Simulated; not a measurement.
# Stretching a chain: linear La chain

Runs of a linear La chain, by PBE; each point is a run of its own.

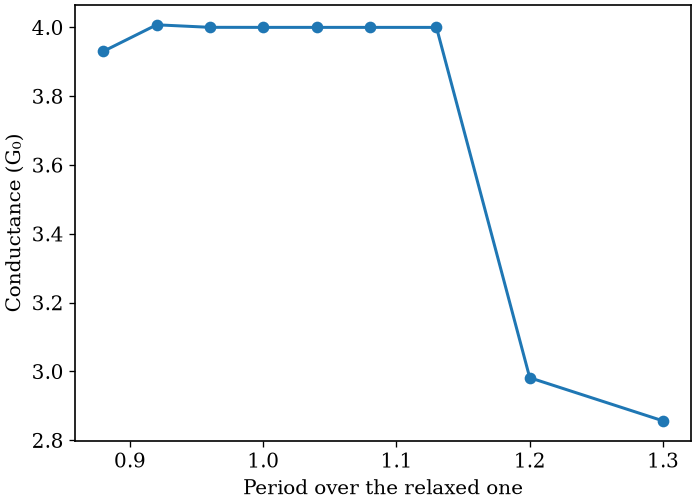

At the relaxed period the conductance is 4.00 G₀; squeezed to 0.88 of it the chain has 3.93 and drawn out to 1.30 it has 2.86. The sizes of the chain's magnetic moments add up to 0.1 μB a cell at 0.88 and 1.9 at 1.3. They change most between 1.13 and 1.2, from 0.0 to 2.0 μB, where the conductance goes from 4.00 to 2.98 G₀; runs started from other moments may change elsewhere. The atoms stay evenly spaced along the axis here, where a real chain might bend, pair up or break. The values count the open channels of a perfect chain, without contacts. Thermal smearing or an odd number of channels over both spins keeps some of them from being whole numbers.

| Period over the relaxed one | Conductance (G₀) |
| --- | --- |
| 0.88 | 3.93 |
| 0.92 | 4.01 |
| 0.96 | 4.00 |
| 1 | 4.00 |
| 1.04 | 4.00 |
| 1.08 | 4.00 |
| 1.13 | 4.00 |
| 1.2 | 2.98 |
| 1.3 | 2.86 |

Unless a measurement is named, the values are calculated.

Wall times in the study that this comes from, which may hold more runs than are used here (SCF and transmission, PBE, spin-polarised, La, 1 atom, cutoff 420 eV), all on 4 threads of Arm Neoverse V1, shared host:

| k-mesh | wall time |
| --- | --- |
| 1×1×31 | 48 s |
| 1×1×30 | 43 s |
| 1×1×28 | 37 s |
| 1×1×27 | 33 s |
| 1×1×26 | 30 s |
| 1×1×25 | 30 s |
| 1×1×24 | 52 s |
| 1×1×23 | 43 s |
| 1×1×21 | 40 s |
